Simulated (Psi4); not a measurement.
# Energy and gradient calculation, with input and output: BPH6

BPH6, computed with HF/cc-pVTZ, RHF (Psi4 1.11).

The geometry comes from this level: PBE0-D4/def2-TZVP.

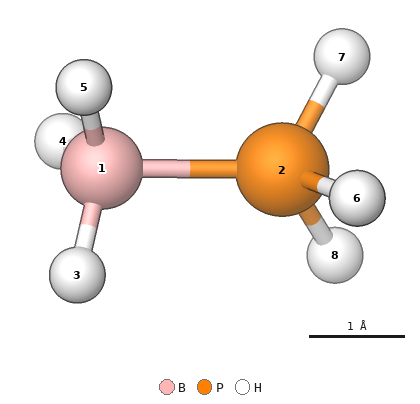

Fig. 1: The structure as given in the input (ball-and-stick view, seen on its broad side; atoms are numbered from 1 in the order of the input). Bond lengths as drawn: B–H 1.21 Å, B–P 1.91 Å and H–P 1.41 Å.

Input (job.in)
```
memory 1600 mb

molecule {
  0 1
  B     -0.556100     0.227200    -0.914000
  P      0.433900    -0.181600     0.667700
  H     -1.693400     0.343100    -0.520100
  H     -0.367800    -0.730200    -1.628000
  H     -0.055500     1.254200    -1.309900
  H      0.418800     0.755700     1.718800
  H      1.823100    -0.380300     0.547100
  H      0.089200    -1.345200     1.382600
  symmetry c1
}

set basis cc-pVTZ
set scf_type df
set guess gwh

gradient("scf")
print_variables()
```

Hardware: 1 thread of Intel Xeon @ 2.50GHz (Skylake/Cascade Lake), 64 GiB of memory available, shared host.

Run as:
```bash
psi4 -i job.in -o job.out -n 1
```

Log
```
Psi4 1.11 release

gradient() will perform analytic gradient computation.

   => Loading Basis Set <=

    Name: CC-PVTZ
    Role: ORBITAL
    Keyword: BASIS

         ---------------------------------------------------------
                                   SCF
                              RHF Reference
                        1 Threads,   1525 MiB Core
         ---------------------------------------------------------

  ==> Geometry <==

    Molecular point group: c1
    Full point group: C1

    Geometry (in Angstrom), charge = 0, multiplicity = 1:

       Center              X                  Y                   Z               Mass
    ------------   -----------------  -----------------  -----------------  -----------------
         B           -0.712946045272     0.294387662975    -1.139081459616    11.009305360000
         P            0.277053954728    -0.114412337025     0.442618540384    30.973761998420
         H           -1.850246045272     0.410287662975    -0.745181459616     1.007825032230
         H           -0.524646045272    -0.663012337025    -1.853081459616     1.007825032230
         H           -0.212346045272     1.321387662975    -1.534981459616     1.007825032230
         H            0.261953954728     0.822887662975     1.493718540384     1.007825032230
         H            1.666253954728    -0.313112337025     0.322018540384     1.007825032230
         H           -0.067646045272    -1.278012337025     1.157518540384     1.007825032230

  Running in c1 symmetry.

  Rotational constants: A =      1.90682  B =      0.36014  C =      0.36014 [cm^-1]
  Rotational constants: A =  57165.03458  B =  10796.71002  C =  10796.69711 [MHz]
  Nuclear repulsion =   59.544517156228110

  Charge       = 0
  Multiplicity = 1
  Electrons    = 26
  Nalpha       = 13
  Nbeta        = 13

  ==> Algorithm <==

  SCF Algorithm Type is DF.
  DIIS enabled.
  MOM disabled.
  Fractional occupation disabled.
  Guess Type is GWH.
  Energy threshold   = 1.00e-08
  Density threshold  = 1.00e-08
  Integral threshold = 1.00e-12

  ==> Primary Basis <==

  Basis Set: CC-PVTZ
    Blend: CC-PVTZ
    Number of shells: 58
    Number of basis functions: 148
    Number of Cartesian functions: 164
    Spherical Harmonics?: true
    Max angular momentum: 3

   => Loading Basis Set <=

    Name: (CC-PVTZ AUX)
    Role: JKFIT
    Keyword: DF_BASIS_SCF

  ==> Integral Setup <==

  DFHelper Memory: AOs need 0.067 GiB; user supplied 1.118 GiB.
  SCF_SUBTYPE=INCORE selected. In-core MEM_DF algorithm will be used.
  Using in-core AOs.

  ==> MemDFJK: Density-Fitted J/K Matrices <==

    J tasked:                   Yes
    K tasked:                   Yes
    wK tasked:                   No
    Memory [MiB]:              1144
    Algorithm:                 Core
    Schwarz Cutoff:           1E-12
    Mask sparsity (%):       0.4565
    Fitting Condition:        1E-10

   => Auxiliary Basis Set <=

  Basis Set: (CC-PVTZ AUX)
    Blend: CC-PVTZ-JKFIT
    Number of shells: 122
    Number of basis functions: 380
    Number of Cartesian functions: 451
    Spherical Harmonics?: true
    Max angular momentum: 4

  Minimum eigenvalue in the overlap matrix is 1.4164304354E-03.
  Reciprocal condition number of the overlap matrix is 2.1665051301E-04.
    Using symmetric orthogonalization.

  ==> Pre-Iterations <==

  SCF Guess: Generalized Wolfsberg-Helmholtz applied to core Hamiltonian.

   -------------------------------------------------------
    Irrep   Nso     Nmo     Nalpha   Nbeta   Ndocc  Nsocc
   -------------------------------------------------------
     A        148     148      13      13      13       0
   -------------------------------------------------------
    Total     148     148      13      13      13       0
   -------------------------------------------------------

  ==> Iterations <==

                           Total Energy        Delta E     RMS |[F,P]|

   @DF-RHF iter   1:  -355.74131554199681   -3.55741e+02   3.51055e-02 ADIIS/DIIS
   @DF-RHF iter   2:  -351.55424087323632    4.18707e+00   2.04316e-02 ADIIS/DIIS
   @DF-RHF iter   3:  -358.57347611673168   -7.01924e+00   1.63317e-02 ADIIS/DIIS
   @DF-RHF iter   4:  -368.39756181225351   -9.82409e+00   5.82687e-03 ADIIS/DIIS
   @DF-RHF iter   5:  -368.87396598974868   -4.76404e-01   1.25588e-03 ADIIS/DIIS
   @DF-RHF iter   6:  -368.89928967041789   -2.53237e-02   4.63386e-04 ADIIS/DIIS
   @DF-RHF iter   7:  -368.90421958033704   -4.92991e-03   8.05028e-05 DIIS
   @DF-RHF iter   8:  -368.90436037182667   -1.40791e-04   2.13776e-05 DIIS
   @DF-RHF iter   9:  -368.90437219243461   -1.18206e-05   3.94300e-06 DIIS
   @DF-RHF iter  10:  -368.90437274597332   -5.53539e-07   8.27553e-07 DIIS
   @DF-RHF iter  11:  -368.90437277417016   -2.81968e-08   1.23881e-07 DIIS
   @DF-RHF iter  12:  -368.90437277475598   -5.85828e-10   2.86794e-08 DIIS
   @DF-RHF iter  13:  -368.90437277477849   -2.25100e-11   5.54542e-09 DIIS
  Energy and wave function converged.

  ==> Post-Iterations <==

    Orbital Energies [Eh]
    ---------------------

    Doubly Occupied:

       1A    -80.003673     2A     -7.546821     3A     -7.527870
       4A     -5.441328     5A     -5.441328     6A     -5.440181
       7A     -0.923819     8A     -0.694403     9A     -0.585224
      10A     -0.585197    11A     -0.439093    12A     -0.437237
      13A     -0.437223

    Virtual:

      14A      0.114365    15A      0.143772    16A      0.143778
      17A      0.176359    18A      0.217102    19A      0.217120
      20A      0.242039    21A      0.273617    22A      0.273619
      23A      0.276120    24A      0.313402    25A      0.313406
      26A      0.414499    27A      0.414509    28A      0.426151
      29A      0.502543    30A      0.502547    31A      0.526527
      32A      0.540610    33A      0.594121    34A      0.594156
      35A      0.653953    36A      0.684882    37A      0.711207
      38A      0.711234    39A      0.792298    40A      0.792319
      41A      0.862849    42A      0.870321    43A      0.950678
      44A      0.985228    45A      0.985229    46A      1.011284
      47A      1.023367    48A      1.023406    49A      1.097602
      50A      1.097734    51A      1.141517    52A      1.241114
      53A      1.241200    54A      1.254895    55A      1.357701
      56A      1.357718    57A      1.454007    58A      1.469853
      59A      1.469916    60A      1.540607    61A      1.540690
      62A      1.575356    63A      1.659227    64A      1.659242
      65A      1.708894    66A      1.761476    67A      1.761553
      68A      1.784570    69A      1.796743    70A      1.809710
      71A      1.809755    72A      1.940977    73A      1.941018
      74A      1.960636    75A      2.045987    76A      2.046058
      77A      2.064660    78A      2.151828    79A      2.281425
      80A      2.281454    81A      2.306972    82A      2.307061
      83A      2.398606    84A      2.417478    85A      2.543686
      86A      2.543700    87A      2.748165    88A      2.748220
      89A      2.806324    90A      2.893786    91A      2.893792
      92A      2.918078    93A      3.017153    94A      3.017185
      95A      3.286005    96A      3.286055    97A      3.350911
      98A      3.412493    99A      3.422158   100A      3.474118
     101A      3.474169   102A      3.559570   103A      3.701030
     104A      3.701083   105A      3.725595   106A      3.725620
     107A      3.779066   108A      3.896864   109A      3.896913
     110A      3.933381   111A      3.980301   112A      4.005221
     113A      4.045392   114A      4.045415   115A      4.076847
     116A      4.140410   117A      4.157687   118A      4.157739
     119A      4.229125   120A      4.229144   121A      4.233290
     122A      4.288406   123A      4.380709   124A      4.380720
     125A      4.420756   126A      4.420986   127A      4.430010
     128A      4.476665   129A      4.492459   130A      4.492496
     131A      4.589625   132A      4.589689   133A      4.695183
     134A      4.695259   135A      4.728775   136A      4.899853
     137A      4.927946   138A      4.928016   139A      5.122884
     140A      5.122960   141A      5.205058   142A      5.301154
     143A      5.301201   144A      5.319614   145A      5.319653
     146A      5.320111   147A      6.652478   148A     11.387107

    Final Occupation by Irrep:
              A
    DOCC [    13 ]
    NA   [    13 ]
    NB   [    13 ]

  @DF-RHF Final Energy:  -368.90437277477849

   => Energetics <=

    Nuclear Repulsion Energy =             59.5445171562281104
    One-Electron Energy =                -625.8909829670417366
    Two-Electron Energy =                 197.4420930360350894
    Total Energy =                       -368.9043727747784942

Computation Completed

Properties will be evaluated at   0.000000,   0.000000,   0.000000 [a0]

Properties computed using the SCF density matrix

 Multipole Moments:

 ------------------------------------------------------------------------------------
     Multipole            Electronic (a.u.)      Nuclear  (a.u.)        Total (a.u.)
 ------------------------------------------------------------------------------------

 L = 1.  Multiply by 2.5417464519 to convert [e a0] to [Debye]
 Dipole X            :          1.1463961           -0.2562415            0.8901545
 Dipole Y            :         -0.4737774            0.1061634           -0.3676140
 Dipole Z            :          1.8305397           -0.4084037            1.4221360
 Magnitude           :                                                    1.7175523

 ------------------------------------------------------------------------------------

	total time  =          2 seconds =       0.03 minutes

         ------------------------------------------------------------
                                   SCF GRAD
         ------------------------------------------------------------

  ==> Geometry <==

    Molecular point group: c1
    Full point group: C1

    Geometry (in Angstrom), charge = 0, multiplicity = 1:

       Center              X                  Y                   Z               Mass
    ------------   -----------------  -----------------  -----------------  -----------------
         B           -0.712946045272     0.294387662975    -1.139081459616    11.009305360000
         P            0.277053954728    -0.114412337025     0.442618540384    30.973761998420
         H           -1.850246045272     0.410287662975    -0.745181459616     1.007825032230
         H           -0.524646045272    -0.663012337025    -1.853081459616     1.007825032230
         H           -0.212346045272     1.321387662975    -1.534981459616     1.007825032230
         H            0.261953954728     0.822887662975     1.493718540384     1.007825032230
         H            1.666253954728    -0.313112337025     0.322018540384     1.007825032230
         H           -0.067646045272    -1.278012337025     1.157518540384     1.007825032230

  Nuclear repulsion =   59.544517156228110

  ==> Basis Set <==

  Basis Set: CC-PVTZ
    Blend: CC-PVTZ
    Number of shells: 58
    Number of basis functions: 148
    Number of Cartesian functions: 164
    Spherical Harmonics?: true
    Max angular momentum: 3

  ==> DFJKGrad: Density-Fitted SCF Gradients <==

    Gradient:                    1
    J tasked:                  Yes
    K tasked:                  Yes
    wK tasked:                  No
    Integrals threads:           1
    Memory [MiB]:             1144
    Schwarz Cutoff:          1E-12
    Fitting Condition:       1E-10

   => Auxiliary Basis Set <=

  Basis Set: (CC-PVTZ AUX)
    Blend: CC-PVTZ-JKFIT
    Number of shells: 122
    Number of basis functions: 380
    Number of Cartesian functions: 451
    Spherical Harmonics?: true
    Max angular momentum: 4

  -Total Gradient:
     Atom            X                  Y                   Z
    ------   -----------------  -----------------  -----------------
       1        0.007591164360    -0.003165170551     0.012129172193
       2       -0.015432639789     0.006410612599    -0.024632463817
       3       -0.000597777140    -0.000119139102     0.001341946701
       4        0.000771076596    -0.001217404581     0.000191837266
       5        0.001108218402     0.000829005148     0.000520015626
       6        0.001059559006     0.002454187154     0.005036086506
       7        0.005471008075    -0.001084422311     0.001400987924
       8        0.000029390490    -0.004107668356     0.004012417603

	total time  =          2 seconds =       0.03 minutes

  Variable Map:
  ----------------------------------------------------------------------------
  "CURRENT ENERGY"           =>    -368.904372774778
  "CURRENT REFERENCE ENERGY" =>    -368.904372774778
  "DD SOLVATION ENERGY"      =>       0.000000000000
  "HF KINETIC ENERGY"        =>     368.894436978671
  "HF POTENTIAL ENERGY"      =>    -737.798809753449
  "HF TOTAL ENERGY"          =>    -368.904372774778
  "HF VIRIAL RATIO"          =>       2.000026933982
  "NUCLEAR REPULSION ENERGY" =>      59.544517156228
  "ONE-ELECTRON ENERGY"      =>    -625.890982967042
  "PCM POLARIZATION ENERGY"  =>       0.000000000000
  "PE ENERGY"                =>       0.000000000000
  "SCF ITERATION ENERGY"     =>    -368.904372774778
  "SCF ITERATIONS"           =>      13.000000000000
  "SCF TOTAL ENERGY"         =>    -368.904372774778
  "TWO-ELECTRON ENERGY"      =>     197.442093036035

  Array Variable Map:
  ----------------------------------------------------------------------------
  "CURRENT DIPOLE"           =>       0.890154534198 ... 1.422135994966 1 by 3
  "CURRENT GRADIENT"         =>       0.007591164360 ... 0.004012417603 8 by 3
  "HF TOTAL GRADIENT"        =>       0.007591164360 ... 0.004012417603 8 by 3
  "SCF DIPOLE"               =>       0.890154534198 ... 1.422135994966 1 by 3
  "SCF TOTAL ENERGIES"       =>    -355.741315541997 ... -368.904372774778 1 by 13
  "SCF TOTAL GRADIENT"       =>       0.007591164360 ... 0.004012417603 8 by 3

    Psi4 run time: 0:00:03.88
```

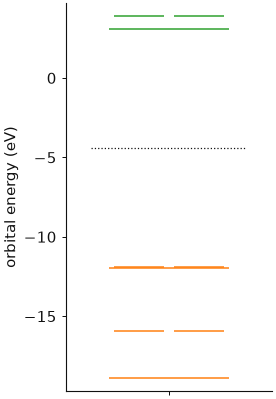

Fig. 2: Orbital energies near the frontier; the dotted line parts filled from empty levels, and levels within 0.02 eV of each other stand side by side. Highest filled −11.90 eV, lowest empty 3.11 eV, 15.01 eV apart.

Results in brief

- outcome: converged
- total energy: −368.904373 hartree
- basis functions: 148
- largest force: 1.531 eV/Å
- HOMO: −11.90 eV
- LUMO: 3.11 eV
- dipole moment: 4.37 D
- wall time: 5.4 s
- peak memory: 0.34 GiB
